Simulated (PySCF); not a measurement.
Geometry relaxation, with input and output: Si3NH9

System: Si3NH9, SMILES [SiH3]N[SiH2][SiH3].
Method: PBE0-D3(BJ)/def2-SVP geometry optimisation, gas phase (PySCF 2.14.0).

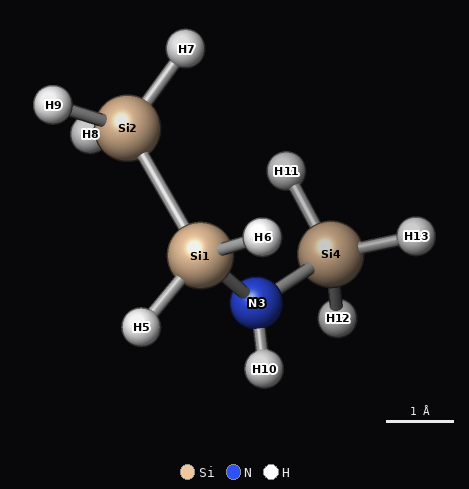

The input geometry (ball-and-stick view, seen at a tilt; atoms are numbered from 1 in the order of the input).

### The input
```
{"job": {"xc": "PBE0", "basis": "def2-SVP", "d3": "d3bj", "grid": 2, "kind": "geom", "shake": 0.01}, "charge": 0, "multiplicity": 1}
Si     0.377885    -1.096866     0.703353
Si    -0.760956     0.556836     1.876236
N      0.120806    -0.812066    -1.016541
Si     0.378017     0.635757    -1.943954
H     -0.153666    -2.444475     0.889110
H      1.795975    -1.126377     1.008697
H      0.026134     1.799171     2.030204
H     -2.033092     0.961953     1.305930
H     -1.046265     0.112853     3.264157
H      0.184429    -1.655261    -1.547997
H     -0.296139     1.705501    -1.169132
H     -0.314956     0.384951    -3.212979
H      1.732040     0.960650    -2.179681
```

The first line tells a small driver script what to run in PySCF; the rest is the geometry in Å.

Machine: 1 CPU thread, shared host.

Run as:
```bash
OMP_NUM_THREADS=1 python <driver script> task.json out
```

### What the program printed
```
step   0  E = -927.90923249  max force = 0.034457
step   1  E = -927.91835439  max force = 0.006620
step   2  E = -927.91895629  max force = 0.003037
step   3  E = -927.91904778  max force = 0.000938
step   4  E = -927.91911196  max force = 0.001273
step   5  E = -927.91928704  max force = 0.002896
step   6  E = -927.91944379  max force = 0.002926
step   7  E = -927.91956849  max force = 0.001333
step   8  E = -927.91960891  max force = 0.000593
step   9  E = -927.91962806  max force = 0.000561
step  10  E = -927.91964538  max force = 0.000638
step  11  E = -927.91965679  max force = 0.000383
optimisation converged
```

### Trajectory as extended XYZ (Å, eV, eV/Å), 12 frames, from step=0 to step=11
```
13
Properties=species:S:1:pos:R:3:forces:R:3 step=0 energy=-25249.69632
Si    0.3779   -1.0969    0.7034   -0.6502   0.3832  -1.2891
Si   -0.7610    0.5568    1.8762    0.3911   0.0355   0.6646
N     0.1208   -0.8121   -1.0165    0.2072   0.5684   0.7328
Si    0.3780    0.6358   -1.9440   -1.7719  -0.7796   0.7252
H    -0.1537   -2.4445    0.8891   -0.2779  -0.5891   0.4157
H     1.7960   -1.1264    1.0087    0.9013   0.0365   0.5033
H     0.0261    1.7992    2.0302    0.3282   0.2408  -0.0793
H    -2.0331    0.9619    1.3059   -0.7250   0.0342  -0.5302
H    -1.0463    0.1129    3.2642   -0.0053  -0.1997   0.2312
H     0.1844   -1.6553   -1.5480    0.0076  -0.7555  -0.5090
H    -0.2961    1.7055   -1.1691    0.0281   0.3489   0.0247
H    -0.3150    0.3850   -3.2130   -0.1472   0.1507  -0.5675
H     1.7320    0.9607   -2.1797    1.7140   0.5257  -0.3226
13
Properties=species:S:1:pos:R:3:forces:R:3 step=1 energy=-25249.94454
Si    0.3271   -1.1031    0.7030    0.0045  -0.0494   0.3404
Si   -0.7658    0.5630    1.9588    0.0084   0.0065  -0.1892
N     0.1522   -0.8425   -1.0124   -0.0459  -0.0388  -0.0485
Si    0.2751    0.6440   -1.9127   -0.1450   0.0104  -0.0282
H    -0.2562   -2.4395    1.0504   -0.0290   0.0311  -0.0870
H     1.7464   -1.1408    1.1965    0.0325  -0.0143  -0.1017
H     0.0649    1.8057    2.0346   -0.0402   0.0072  -0.0003
H    -2.0723    0.8789    1.3038   -0.0360   0.0512   0.0561
H    -1.0182    0.0772    3.3514    0.0261  -0.0262  -0.0163
H     0.1915   -1.6946   -1.5696    0.0124   0.0769   0.0155
H    -0.3533    1.7555   -1.1305   -0.0272  -0.1083   0.0290
H    -0.4016    0.4939   -3.2394   -0.0422  -0.0363   0.0875
H     1.6756    1.0474   -2.1848    0.2814   0.0901  -0.0574
13
Properties=species:S:1:pos:R:3:forces:R:3 step=2 energy=-25249.96091
Si    0.3325   -1.1179    0.7047    0.0176  -0.0678   0.1562
Si   -0.7644    0.5787    1.9105   -0.0062   0.0121  -0.0818
N     0.1550   -0.8664   -1.0116   -0.0030   0.0373  -0.0454
Si    0.2770    0.6425   -1.8710   -0.0112  -0.0169  -0.0620
H    -0.2591   -2.4503    1.0450   -0.0263   0.0132  -0.0114
H     1.7618   -1.1576    1.1678   -0.0023  -0.0111  -0.0128
H     0.0594    1.8259    1.9658   -0.0141   0.0075  -0.0015
H    -2.0807    0.8922    1.2720   -0.0013   0.0036   0.0277
H    -1.0039    0.1112    3.3110    0.0145  -0.0129   0.0144
H     0.1946   -1.7089   -1.5801    0.0283   0.0239   0.0020
H    -0.3627    1.7028   -1.0348   -0.0045  -0.0076   0.0169
H    -0.4274    0.5176   -3.1824   -0.0167   0.0074   0.0071
H     1.6832    1.0750   -2.1479    0.0252   0.0115  -0.0094
13
Properties=species:S:1:pos:R:3:forces:R:3 step=3 energy=-25249.96340
Si    0.3327   -1.1232    0.7165    0.0034   0.0329  -0.0112
Si   -0.7660    0.5790    1.9102   -0.0004   0.0016  -0.0079
N     0.1700   -0.8539   -1.0026    0.0227  -0.0061  -0.0236
Si    0.2806    0.6445   -1.8825    0.0061   0.0026   0.0482
H    -0.2761   -2.4517    1.0385   -0.0205   0.0074  -0.0038
H     1.7605   -1.1772    1.1815   -0.0122  -0.0155   0.0132
H     0.0562    1.8266    1.9723   -0.0028   0.0055  -0.0081
H    -2.0841    0.8991    1.2798   -0.0001  -0.0126   0.0074
H    -1.0036    0.1048    3.3097    0.0098   0.0032   0.0095
H     0.2140   -1.6954   -1.5710    0.0312  -0.0270  -0.0153
H    -0.3609    1.7017   -1.0438    0.0066   0.0239   0.0003
H    -0.4417    0.5029   -3.1819   -0.0035   0.0039  -0.0056
H     1.6838    1.0878   -2.1779   -0.0405  -0.0199  -0.0031
13
Properties=species:S:1:pos:R:3:forces:R:3 step=4 energy=-25249.96515
Si    0.3330   -1.1284    0.7174   -0.0165   0.0307  -0.0655
Si   -0.7650    0.5825    1.8973    0.0064   0.0028   0.0293
N     0.1778   -0.8607   -1.0041    0.0287  -0.0052   0.0108
Si    0.2792    0.6449   -1.8723   -0.0107   0.0006   0.0299
H    -0.2867   -2.4518    1.0390   -0.0148   0.0032   0.0037
H     1.7584   -1.1885    1.1873   -0.0079  -0.0167   0.0189
H     0.0533    1.8333    1.9480   -0.0013   0.0021  -0.0083
H    -2.0874    0.8955    1.2737   -0.0047  -0.0157  -0.0015
H    -0.9937    0.1167    3.3019    0.0094   0.0085   0.0001
H     0.2300   -1.6999   -1.5760    0.0314  -0.0101  -0.0025
H    -0.3593    1.6948   -1.0208    0.0123   0.0088  -0.0060
H    -0.4527    0.5125   -3.1676   -0.0010   0.0081  -0.0064
H     1.6784    1.0940   -2.1749   -0.0315  -0.0171  -0.0027
13
Properties=species:S:1:pos:R:3:forces:R:3 step=5 energy=-25249.96992
Si    0.3280   -1.1418    0.7206   -0.0635   0.0342  -0.1489
Si   -0.7621    0.5920    1.8704    0.0241   0.0044   0.0943
N     0.2154   -0.8714   -1.0059    0.0358  -0.0170   0.0709
Si    0.2748    0.6463   -1.8547   -0.0487   0.0087  -0.0167
H    -0.3374   -2.4454    1.0314    0.0017  -0.0092   0.0173
H     1.7391   -1.2358    1.2227    0.0063  -0.0190   0.0223
H     0.0442    1.8515    1.8861    0.0010  -0.0047  -0.0103
H    -2.0998    0.8810    1.2707   -0.0133  -0.0158  -0.0182
H    -0.9582    0.1491    3.2887    0.0043   0.0139  -0.0159
H     0.3069   -1.7040   -1.5839    0.0243   0.0217   0.0230
H    -0.3533    1.6799   -0.9745    0.0128  -0.0216  -0.0099
H    -0.4893    0.5277   -3.1335    0.0027   0.0093  -0.0016
H     1.6571    1.1159   -2.1894    0.0126  -0.0047  -0.0065
13
Properties=species:S:1:pos:R:3:forces:R:3 step=6 energy=-25249.97418
Si    0.3151   -1.1511    0.7231   -0.0817   0.0341  -0.1504
Si   -0.7592    0.6001    1.8590    0.0291   0.0022   0.1036
N     0.2642   -0.8712   -1.0046    0.0409  -0.0278   0.0823
Si    0.2712    0.6476   -1.8518   -0.0643   0.0199  -0.0363
H    -0.4027   -2.4321    1.0124    0.0133  -0.0156   0.0229
H     1.7051   -1.2926    1.2691    0.0148  -0.0168   0.0134
H     0.0369    1.8658    1.8413    0.0024  -0.0065  -0.0114
H    -2.1128    0.8680    1.2858   -0.0127  -0.0085  -0.0216
H    -0.9194    0.1749    3.2875   -0.0024   0.0112  -0.0217
H     0.4086   -1.6973   -1.5822    0.0105   0.0319   0.0319
H    -0.3529    1.6689   -0.9551    0.0078  -0.0333  -0.0072
H    -0.5229    0.5231   -3.1124    0.0037   0.0064   0.0024
H     1.6340    1.1409   -2.2233    0.0386   0.0027  -0.0079
13
Properties=species:S:1:pos:R:3:forces:R:3 step=7 energy=-25249.97757
Si    0.2950   -1.1556    0.7230   -0.0652   0.0174  -0.0685
Si   -0.7560    0.6069    1.8622    0.0177  -0.0012   0.0545
N     0.3172   -0.8619   -1.0003    0.0400  -0.0212   0.0414
Si    0.2676    0.6480   -1.8613   -0.0481   0.0192  -0.0279
H    -0.4727   -2.4146    0.9852    0.0155  -0.0122   0.0182
H     1.6598   -1.3517    1.3150    0.0147  -0.0087  -0.0038
H     0.0348    1.8747    1.8151    0.0035  -0.0037  -0.0097
H    -2.1233    0.8614    1.3148   -0.0044   0.0038  -0.0121
H    -0.8823    0.1921    3.2964   -0.0075   0.0031  -0.0138
H     0.5240   -1.6804   -1.5698   -0.0008   0.0191   0.0196
H    -0.3648    1.6586   -0.9603   -0.0002  -0.0207   0.0016
H    -0.5461    0.5006   -3.1072    0.0027   0.0022   0.0040
H     1.6123    1.1669   -2.2639    0.0321   0.0028  -0.0034
13
Properties=species:S:1:pos:R:3:forces:R:3 step=8 energy=-25249.97867
Si    0.2828   -1.1582    0.7212   -0.0305  -0.0021   0.0024
Si   -0.7526    0.6107    1.8651    0.0040  -0.0008   0.0069
N     0.3420   -0.8572   -0.9979    0.0225  -0.0009   0.0004
Si    0.2630    0.6480   -1.8658   -0.0174   0.0063  -0.0083
H    -0.5029   -2.4090    0.9731    0.0090  -0.0036   0.0080
H     1.6368   -1.3792    1.3307    0.0068  -0.0021  -0.0087
H     0.0428    1.8748    1.8044    0.0039  -0.0021  -0.0036
H    -2.1230    0.8675    1.3249    0.0020   0.0082  -0.0019
H    -0.8700    0.2004    3.3003   -0.0072  -0.0018  -0.0023
H     0.5808   -1.6706   -1.5614    0.0013   0.0018   0.0026
H    -0.3845    1.6466   -0.9638   -0.0033  -0.0031   0.0016
H    -0.5507    0.4868   -3.1099    0.0013  -0.0002   0.0022
H     1.6010    1.1844   -2.2721    0.0075   0.0004   0.0007
13
Properties=species:S:1:pos:R:3:forces:R:3 step=9 energy=-25249.97919
Si    0.2754   -1.1617    0.7205   -0.0022  -0.0103   0.0289
Si   -0.7485    0.6137    1.8649   -0.0049  -0.0002  -0.0168
N     0.3569   -0.8552   -0.9959    0.0068   0.0088  -0.0169
Si    0.2572    0.6476   -1.8663    0.0014  -0.0052   0.0071
H    -0.5187   -2.4086    0.9666    0.0014   0.0023   0.0013
H     1.6241   -1.3963    1.3379   -0.0001   0.0021  -0.0072
H     0.0574    1.8709    1.7998    0.0047  -0.0013   0.0016
H    -2.1167    0.8816    1.3238    0.0042   0.0071   0.0035
H    -0.8694    0.2056    3.3000   -0.0049  -0.0029   0.0030
H     0.6162   -1.6644   -1.5562    0.0043  -0.0047  -0.0059
H    -0.4085    1.6347   -0.9653   -0.0027   0.0064  -0.0004
H    -0.5502    0.4756   -3.1129   -0.0002  -0.0013  -0.0009
H     1.5901    1.2017   -2.2681   -0.0078  -0.0007   0.0027
13
Properties=species:S:1:pos:R:3:forces:R:3 step=10 energy=-25249.97967
Si    0.2682   -1.1672    0.7206    0.0184  -0.0131   0.0328
Si   -0.7421    0.6178    1.8620   -0.0105   0.0010  -0.0268
N     0.3758   -0.8537   -0.9930   -0.0044   0.0096  -0.0200
Si    0.2481    0.6465   -1.8648    0.0103  -0.0116   0.0145
H    -0.5375   -2.4086    0.9580   -0.0059   0.0060  -0.0025
H     1.6097   -1.4177    1.3478   -0.0047   0.0051  -0.0045
H     0.0815    1.8636    1.7966    0.0047  -0.0007   0.0055
H    -2.1048    0.9054    1.3171    0.0039   0.0035   0.0060
H    -0.8732    0.2113    3.2964   -0.0017  -0.0023   0.0054
H     0.6602   -1.6565   -1.5502    0.0059  -0.0055  -0.0095
H    -0.4437    1.6181   -0.9669   -0.0007   0.0109  -0.0016
H    -0.5489    0.4591   -3.1158   -0.0008  -0.0017  -0.0028
H     1.5722    1.2271   -2.2589   -0.0145  -0.0012   0.0034
13
Properties=species:S:1:pos:R:3:forces:R:3 step=11 energy=-25249.97998
Si    0.2625   -1.1728    0.7211    0.0197  -0.0099   0.0180
Si   -0.7357    0.6220    1.8575   -0.0091   0.0016  -0.0194
N     0.3952   -0.8524   -0.9899   -0.0061   0.0032  -0.0101
Si    0.2389    0.6443   -1.8624    0.0073  -0.0088   0.0098
H    -0.5575   -2.4068    0.9486   -0.0079   0.0060  -0.0021
H     1.5956   -1.4386    1.3593   -0.0042   0.0052  -0.0025
H     0.1061    1.8559    1.7954    0.0028  -0.0002   0.0056
H    -2.0924    0.9300    1.3094    0.0018  -0.0001   0.0046
H    -0.8778    0.2159    3.2911    0.0005  -0.0009   0.0041
H     0.7046   -1.6479   -1.5444    0.0046  -0.0021  -0.0070
H    -0.4778    1.6018   -0.9688    0.0011   0.0081  -0.0013
H    -0.5483    0.4412   -3.1174   -0.0005  -0.0012  -0.0022
H     1.5520    1.2525   -2.2506   -0.0100  -0.0010   0.0024
```

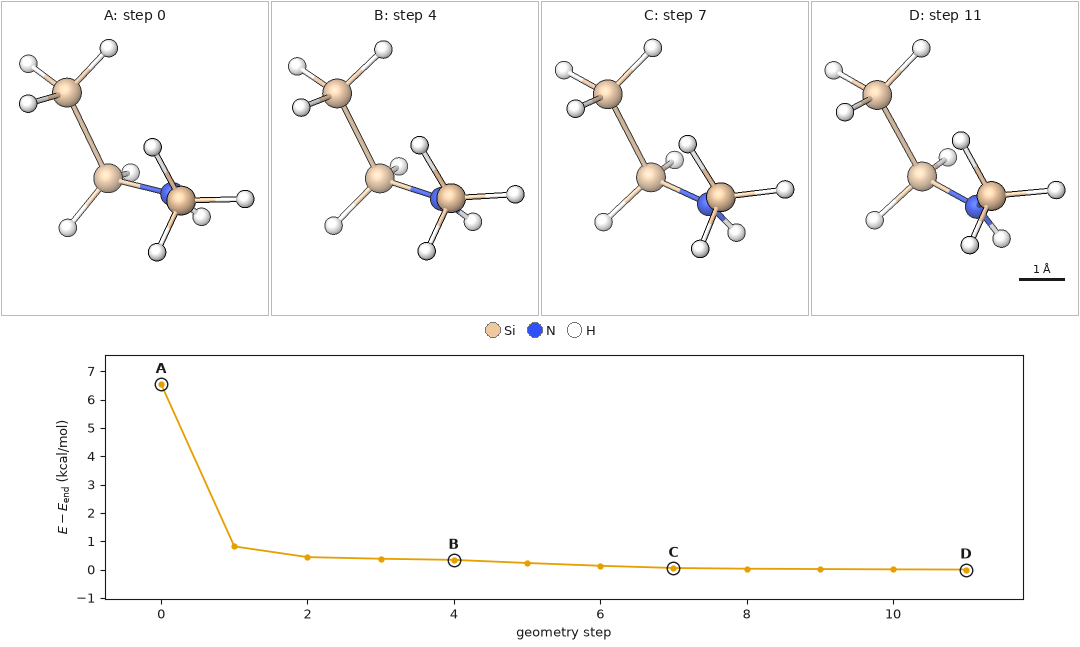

Frames of the relaxation (ball-and-stick view, seen at a tilt) above the curves, on which the letters mark them (steps are counted from 0).

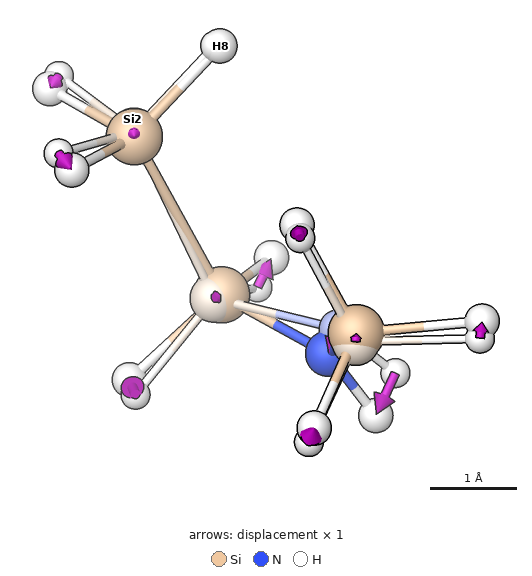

Start (faint) and end (solid) with the displacements as pink arrows, at true length (ball-and-stick view, seen at a tilt). The two geometries are laid on each other by the best rigid fit. Over 11 geometry steps the energy falls by 6.54 kcal/mol. Largest force component: 1.8 eV/Å at the start, 0.02 eV/Å at the end. The largest move after the best rigid fit is that of H10, 0.55 Å. Largest moves by element: H 0.55 Å, N 0.31 Å, Si 0.12 Å. Among the contacts that change: Si4–H13 1.412 → 1.498 Å, Si1–H6 1.451 → 1.502 Å, Si1–H5 1.461 → 1.499 Å, Si4–H12 1.468 → 1.495 Å. Among the angles that change: N3–Si1–H5 102.7° → 110.0°, N3–Si4–H12 104.4° → 110.6°, Si2–Si1–H5 114.4° → 108.9°. (Atoms are counted from 1 in the order of the input.)

### Results in brief

- outcome: converged
- total energy: −927.919657 hartree
- dipole moment: 1.07 D
- point group: C1
- wall time: 76 s
- peak memory: 0.63 GiB

Hardware used: one thread of Arm Neoverse V2. The machine was shared with other jobs.
